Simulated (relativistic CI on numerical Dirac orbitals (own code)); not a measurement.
Run report: Bk¹³⁺, relativistic CI calculation

Bk¹³⁺. Computed at this level: non-relativistic limit (c times 1000) of the Dirac-Coulomb CI, KLI orbitals optimised for each configuration (relativistic CI on numerical Dirac orbitals, in-house).

**Input file**
```
atom Bk  Z=97  charge=13  electrons=84
nucleus A=247  rms_radius_fm=5.8153
hamiltonian dirac-coulomb  breit=off  qed=off  c_scale=1000
orbitals kli  potential=per-configuration
slater_scale 1
correlation none
mixing on
configurations
  [Xe] 4f14 5d10 5f2 6s2 6p2
  [Xe] 4f14 5d10 6s2 6p4
  [Xe] 4f14 5d10 5f4 6s2
  [Xe] 4f14 5d10 5f 6s2 6p3
  [Xe] 4f14 5d10 5f3 6s2 6p
  [Xe] 4f14 5d10 5f2 6s 6p3
  [Xe] 4f14 5d10 5f2 6s2 6p 6d
  [Xe] 4f14 5d10 5f4 6s 6p
  [Xe] 4f14 5d10 5f 6s 6p4
  [Xe] 4f14 5d10 5f4 6p2
  [Xe] 4f14 5d10 5f2 6p4
  [Xe] 4f14 5d10 5f3 6s 6p2
  [Xe] 4f14 5d10 5f3 6s2 6d
  [Xe] 4f14 5d10 6s2 6p3 6d
  [Xe] 4f14 5d10 5f2 6s2 6d2
  [Xe] 4f14 5d10 6s2 6p2 6d2
  [Xe] 4f14 5d10 5f 6s2 6p2 6d
  [Xe] 4f14 5d10 5f2 6s2 6p 6f
  [Xe] 4f14 5d10 5f3 6s2 7s
  [Xe] 4f14 5d10 6s2 6p3 7s
  [Xe] 4f14 5d10 5f 5g 6s2 6p2
  [Xe] 4f14 5d10 5f3 6p3
  [Xe] 4f14 5d10 5f3 6s2 7p
  [Xe] 4f14 5d10 5f2 6s2 6p 7s
  [Xe] 4f14 5d10 6s2 6p3 7p
  [Xe] 4f14 5d10 6s2 6p3 6f
  [Xe] 4f14 5d10 5f 6s2 6p2 7s
  [Xe] 4f14 5d10 5g 6s2 6p3
  [Xe] 4f14 5d10 6s2 6p2 6f2
  [Xe] 4f14 5d10 6s2 6p2 6d 7s
  [Xe] 4f14 5d10 6s2 6p3 6g
  [Xe] 4f14 5d10 5f2 6s2 7s2
  [Xe] 4f14 5d10 5f 6s2 6p 7s2
  [Xe] 4f14 5d10 6s2 6p2 7s2
end
```

Hardware: 1 CPU thread, shared host.

The program writes its results to a structured record and prints no log; tables and figures of this report are taken from that record.

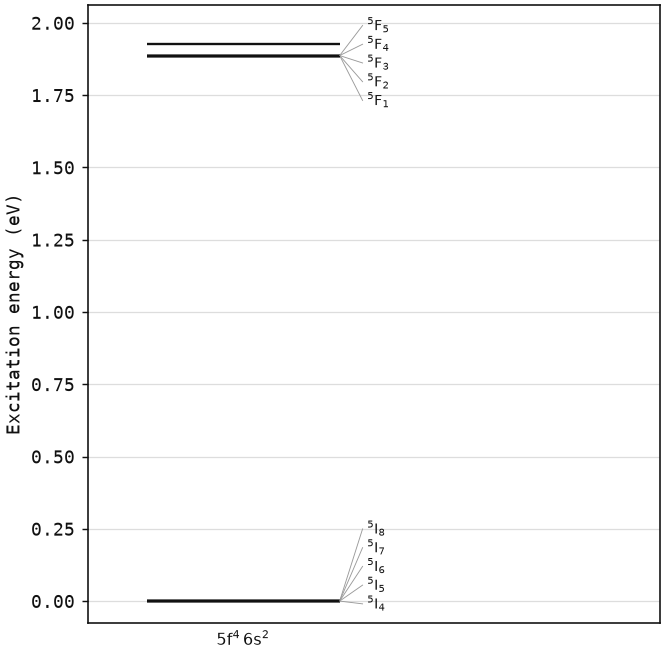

*Level diagram of Bk¹³⁺.*

The lowest level is 5f⁴ 6s² ⁵I₄. The first excited level, 5f⁴ 6s² ⁵I₅, lies at 0.000000824 eV. The ground term spreads over 0.00000428 eV in the order J = 4, 5, 6, 7, 8, a normal multiplet. All levels drawn have even parity, so no electric dipole line joins them. The levels are close to LS coupling (mean leading weight 98 % in LS and 51 % in jj).

| Configuration | Level | E (eV) | LS purity (%) |
| --- | --- | --- | --- |
| 5f⁴ 6s² | ⁵I₄ | 0 | 98 |
| 5f⁴ 6s² | ⁵I₅ | 0.0000008237 | 98 |
| 5f⁴ 6s² | ⁵I₆ | 0.000001812 | 98 |
| 5f⁴ 6s² | ⁵I₇ | 0.000002965 | 98 |
| 5f⁴ 6s² | ⁵I₈ | 0.000004282 | 98 |
| 5f⁴ 6s² | ⁵F₁ | 1.887 | 98 |
| 5f⁴ 6s² | ⁵F₂ | 1.887 | 98 |
| 5f⁴ 6s² | ⁵F₃ | 1.887 | 98 |
| 5f⁴ 6s² | ⁵F₄ | 1.887 | 98 |
| 5f⁴ 6s² | ⁵F₅ | 1.887 | 98 |
| 5f⁴ 6s² | ⁵S₂ | 1.927 | 98 |

**Key numbers**

- outcome: converged
- lowest level: 5f⁴ 6s² ⁵I₄
- first excited level: 5f⁴ 6s² ⁵I₅, 0 cm⁻¹
- levels computed: 9980
- SCF iterations: 305
- wall time: 17 s

**Remarks**

Relativity is left out, which matters for an atom this heavy. To bear in mind: low levels that differ in the count of f electrons can be misplaced by several ten thousand cm⁻¹; only a limited list of configurations is included, so lower levels can be missing.
